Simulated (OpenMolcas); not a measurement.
## C2H4F2: excited-state calculation (part 1 of 3)

C2H4F2, SMILES FCCF, computed with CASPT2/ANO-S-VDZ (OpenMolcas 26.06).

The geometry comes from this level: PBE0-D4/def2-TZVP.

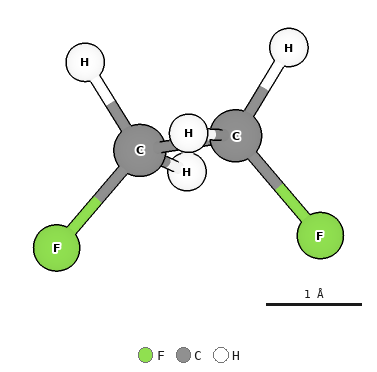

Figure 1. The structure (ball-and-stick view, seen at a tilt). Bond lengths as drawn: C–C 1.50 Å, C–F 1.38 Å and C–H 1.09 to 1.10 Å.

Input
```
>>> EXPORT MOLCAS_PRINT=2

&GATEWAY
  XBAS
  F.ANO-S-VDZ
  C.ANO-S-VDZ
  H.ANO-S-VDZ
  End of Basis
  ZMAT
  F1
  C2 1 1.378021
  C3 2 1.497595 1 110.88147
  F4 3 1.37802 2 110.88171 1 71.10804
  H5 2 1.093974 1 108.19784 3 121.36448
  H6 2 1.095481 5 109.42039 1 -117.84688
  H7 3 1.095489 4 108.33986 2 -120.09839
  H8 3 1.09397 7 109.42036 4 117.75842
  End of ZMAT
  RICD

&SEWARD

&RASSCF
  FileOrb=$CurrDir/step2.RasOrb
  Spin=1
  Nactel=2 0 0
  Inactive=16
  Ras2=2
  CIRoot=3 3 1
  OrbListing=Nothing
  OrbAppear=Compact

&CASPT2
  Multistate=all
  IPEA=0
  Sig2=0.3
  Convergence=0.0001
```

Command:
```bash
export MOLCAS_MEM=1860
pymolcas step11.inp > step11.log
```

What the program printed
```
--- Start Module: gateway ---

                                              &GATEWAY

                       available to each process: 1.9 GB of memory, 1 thread

++    Symmetry information:
      ---------------------

                    Character Table for C1

                             E
                    a        1  x, y, xy, Rz, z, xz, Ry, yz, Rx, I
--

++    Basis set information:
      ----------------------

      Basis set label: F.ANO-S...3S2P.

      Electronic valence basis set:
      ------------------
      Associated Effective Charge   9.000000 au
      Associated Actual Charge      9.000000 au
      Nuclear Model: Point charge

      Shell  nPrim  nBasis  Cartesian Spherical Contaminant
         s      10       3        X
         p       6       2        X

      Basis set label: C.ANO-S...3S2P.

      Electronic valence basis set:
      ------------------
      Associated Effective Charge   6.000000 au
      Associated Actual Charge      6.000000 au
      Nuclear Model: Point charge

      Shell  nPrim  nBasis  Cartesian Spherical Contaminant
         s      10       3        X
         p       6       2        X

      Basis set label: F.ANO-S...3S2P.

      Electronic valence basis set:
      ------------------
      Associated Effective Charge   9.000000 au
      Associated Actual Charge      9.000000 au
      Nuclear Model: Point charge

      Shell  nPrim  nBasis  Cartesian Spherical Contaminant
         s      10       3        X
         p       6       2        X

      Basis set label: H.ANO-S...2S.

      Electronic valence basis set:
      ------------------
      Associated Effective Charge   1.000000 au
      Associated Actual Charge      1.000000 au
      Nuclear Model: Point charge

      Shell  nPrim  nBasis  Cartesian Spherical Contaminant
         s       7       2        X
--

++    Molecular structure info:
      -------------------------

                    ************************************************
                    **** Cartesian Coordinates / bohr, angstrom ****
                    ************************************************

     Center  Label                x              y              z                     x              y              z
        1      F1               0.000000       0.000000       0.000000              0.000000       0.000000       0.000000
        2      C2               0.000000       0.000000       2.604082              0.000000       0.000000       1.378021
        3      C3               2.644167       0.000000       3.612812              1.399233       0.000000       1.911818
        4      F4               3.792193       2.301974       3.207615              2.006742       1.218152       1.697397
        5      H5              -1.022178       1.676933       3.249702             -0.540913       0.887395       1.719668
        6      H6              -0.985456      -1.700033       3.255482             -0.521481      -0.899619       1.722727
        7      H7               2.603374      -0.357686       5.651443              1.377646      -0.189279       2.990615
        8      H8               3.775317      -1.458424       2.681553              1.997812      -0.771765       1.419017

                    ***************************************
                    *    InterNuclear Distances / bohr    *
                    ***************************************

               1 F1            2 C2            3 C3            4 F4            5 H5            6 H6
    1 F1       0.000000
    2 C2       2.604082        0.000000
    3 C3       4.477055        2.830044        0.000000
    4 F4       5.474359        4.477060        2.604080        0.000000
    5 H5       3.797040        2.067311        4.047967        4.854958        0.000000
    6 H6       3.802552        2.070159        4.023923        6.232519        3.377171        0.000000
    7 H7       6.232520        4.023916        2.070174        3.802549        4.801319        4.519096
    8 H8       4.854971        4.047965        2.067304        3.797054        5.759272        4.801326

               7 H7            8 H8
    7 H7       0.000000
    8 H8       3.377176        0.000000

                    *******************************************
                    *    InterNuclear Distances / angstrom    *
                    *******************************************

               1 F1            2 C2            3 C3            4 F4            5 H5            6 H6
    1 F1       0.000000
    2 C2       1.378021        0.000000
    3 C3       2.369156        1.497595        0.000000
    4 F4       2.896906        2.369158        1.378020        0.000000
    5 H5       2.009307        1.093974        2.142092        2.569133        0.000000
    6 H6       2.012224        1.095481        2.129369        3.298107        1.787122        0.000000
    7 H7       3.298107        2.129365        1.095489        2.012222        2.540748        2.391402
    8 H8       2.569140        2.142091        1.093970        2.009314        3.047675        2.540752

               7 H7            8 H8
    7 H7       0.000000
    8 H8       1.787125        0.000000

                    **************************************
                    *    Valence Bond Angles / degree    *
                    **************************************
                          Atom centers                 Phi
                      1 F1       2 C2       3 C3       110.88
                      1 F1       2 C2       5 H5       108.20
                      1 F1       2 C2       6 H6       108.34
                      3 C3       2 C2       5 H5       110.53
                      3 C3       2 C2       6 H6       109.43
                      5 H5       2 C2       6 H6       109.42
                      2 C2       3 C3       4 F4       110.88
                      2 C2       3 C3       7 H7       109.43
                      2 C2       3 C3       8 H8       110.53
                      4 F4       3 C3       7 H7       108.34
                      4 F4       3 C3       8 H8       108.20
                      7 H7       3 C3       8 H8       109.42

           ***************************************************************
           *              Valence Dihedral Angles / degree               *
           ***************************************************************
                    Atom centers                       Phi1     Phi2     Theta
           1 F1       2 C2       3 C3       4 F4        110.88   110.88    71.11
           1 F1       2 C2       3 C3       7 H7        110.88   109.43  -169.44
           1 F1       2 C2       3 C3       8 H8        110.88   110.53   -48.88
           5 H5       2 C2       3 C3       7 H7        110.53   109.43    70.57
           5 H5       2 C2       3 C3       8 H8        110.53   110.53  -168.86
           6 H6       2 C2       3 C3       7 H7        109.43   109.43   -49.99
           6 H6       2 C2       3 C3       8 H8        109.43   110.53    70.57
           4 F4       3 C3       2 C2       5 H5        110.88   110.53   -48.88
           4 F4       3 C3       2 C2       6 H6        110.88   109.43  -169.44
--

            Nuclear Potential Energy            128.13464345 au

--- Stop Module: gateway /rc=_RC_ALL_IS_WELL_ ---

--- Start Module: seward ---

                                              &SEWARD

                       available to each process: 1.9 GB of memory, 1 thread

               SEWARD will generate:
                  Multipole Moment integrals up to order  2
                  Kinetic Energy integrals
                  Nuclear Attraction integrals (point charge)
                  One-Electron Hamiltonian integrals
                  Velocity integrals
                  Orbital angular momentum around (  1.6384   0.6343   2.2793 )
                  Velocity quadrupole around (  1.6384   0.6343   2.2793 )
                  RI decomposed two-electron repulsion integrals stored Cholesky style
                   - acCD auxiliary basis
                   - CD Threshold:   1.00E-04

                   Integrals are discarded if absolute value <: 1.00E-14
                   Integral cutoff threshold is set to       <: 1.00E-16

            Nuclear Potential Energy            128.13464345 au

      Basis set specifications :
      Symmetry species         a
      Basis functions           44

--- Stop Module: seward /rc=_RC_ALL_IS_WELL_ ---

--- Start Module: rasscf ---

                                              &RASSCF

                       available to each process: 1.9 GB of memory, 1 thread

      Header of the ONEINT file:
      --------------------------

      OrdInt status: non-squared

      Cartesian coordinates in angstrom:
      -----------------------------------------------------
      No.  Label        X            Y            Z
      -----------------------------------------------------
       1   F1         0.00000000   0.00000000   0.00000000
       2   C2         0.00000000   0.00000000   1.37802100
       3   C3         1.39923266   0.00000000   1.91181755
       4   F4         2.00674237   1.21815222   1.69739683
       5   H5        -0.54091319   0.88739466   1.71966810
       6   H6        -0.52148102  -0.89961890   1.72272667
       7   H7         1.37764602  -0.18927950   2.99061476
       8   H8         1.99781175  -0.77176473   1.41901673
      -----------------------------------------------------
      Nuclear repulsion energy =  128.13464345

++    Wave function specifications:
      -----------------------------

      Number of closed shell electrons          32
      Number of electrons in active shells       2
      Max number of holes in RAS1 space          0
      Max nr of electrons in RAS3 space          0
      Number of inactive orbitals               16
      Number of active orbitals                  2
      Number of secondary orbitals              26
      Spin quantum number                      0.0
      State symmetry                             1
--

++    Orbital specifications:
      -----------------------

      Symmetry species                           1
                                                 a
      Frozen orbitals                            0
      Inactive orbitals                         16
      Active orbitals                            2
      RAS1 orbitals                              0
      RAS2 orbitals                              2
      RAS3 orbitals                              0
      Secondary orbitals                        26
      Deleted orbitals                           0
      Number of basis functions                 44
--

++    CI expansion specifications:
      ----------------------------

      Number of CSFs                             3
      Number of spin combinations                3
      Number of determinants                     4
      Number of root(s) required                 3
      Root chosen for geometry opt.              3
      CI roots used                              1     2     3
      weights                                0.333 0.333 0.333
      highest root included in the CI            3
      max. size of the explicit Hamiltonian      3
--

++    Optimization specifications:
      ----------------------------

      RASSCF algorithm: LK RI/DF
      Maximum number of macro iterations       200
      Maximum number of SX iterations          100
      Threshold for RASSCF energy            1.000E-08
      Threshold for max MO rotation          1.000E-01
      Threshold for max BLB element          1.000E-04
      Level shift parameter                  5.000E-01
      Make Quasi-Newton update
--

      The MO-coefficients are taken from the file:
      step2.RasOrb
      Title: RASSCF average (pseudo-natural) orbitals

      Total molecular charge    0.00

      ************************************************************************************************************************
      *                                            Wave function control section                                             *
      ************************************************************************************************************************

                                         RASSCF iterations: Energy and convergence statistics
                                         ----------------------------------------------------

          iter iter root      energy       change     param      element    value   shift minimum  type update hh:mm:ss
 Nr of preliminary CI iterations:   1
        1   1    3    0  -276.43126721    0.00E+00   1.90E-05   13  28 1  1.84E-05   0.28   0.00    SX    NO    0:00:00
        2   1    3    0  -276.43126722   -6.17E-09   1.60E-05   17  25 1  1.35E-05   0.28   0.00    SX    NO    0:00:00
        3   1    3    0  -276.43126722   -2.68E-09   1.35E-05   17  25 1  1.13E-05   0.28   0.00    SX    NO    0:00:00
        4   1    3    0  -276.43126722   -1.52E-09   1.19E-05   17  25 1  9.23E-06   0.28   0.00    SX    NO    0:00:00
      Convergence after  4 iterations
        5   1    3    0  -276.43126722   -9.87E-10   1.19E-05   17  25 1  7.63E-06   0.28   0.00    SX    NO    0:00:00

      ************************************************************************************************************************
                                                      Wave function printout:
                       occupation of active orbitals, and spin coupling of open shells (u,d: Spin up or down)
      ************************************************************************************************************************

      Note: transformation to natural orbitals
      has been made, which may change the order of the CSFs.

      printout of CI-coefficients larger than  0.05 for root  1
      energy=    -276.878893
      conf/sym  11     Coeff  Weight
             1  20   0.69958 0.48941
             2  ud  -0.65326 0.42674
             3  02   0.28957 0.08385

      printout of CI-coefficients larger than  0.05 for root  2
      energy=    -276.452400
      conf/sym  11     Coeff  Weight
             1  20  -0.64304 0.41351
             2  ud  -0.39885 0.15908
             3  02   0.65377 0.42742

      printout of CI-coefficients larger than  0.05 for root  3
      energy=    -275.962508
      conf/sym  11     Coeff  Weight
             1  20   0.31159 0.09709
             2  ud   0.64357 0.41418
             3  02   0.69910 0.48874

      Natural orbitals and occupation numbers for root  1
      sym 1:   1.999767   0.000233

      Natural orbitals and occupation numbers for root  2
      sym 1:   0.984833   1.015167
```

Cost: the OpenMolcas run behind this (8 atoms in its input) took 2.6 s of wall time on one thread of Arm Neoverse V2. The host was shared with other jobs.
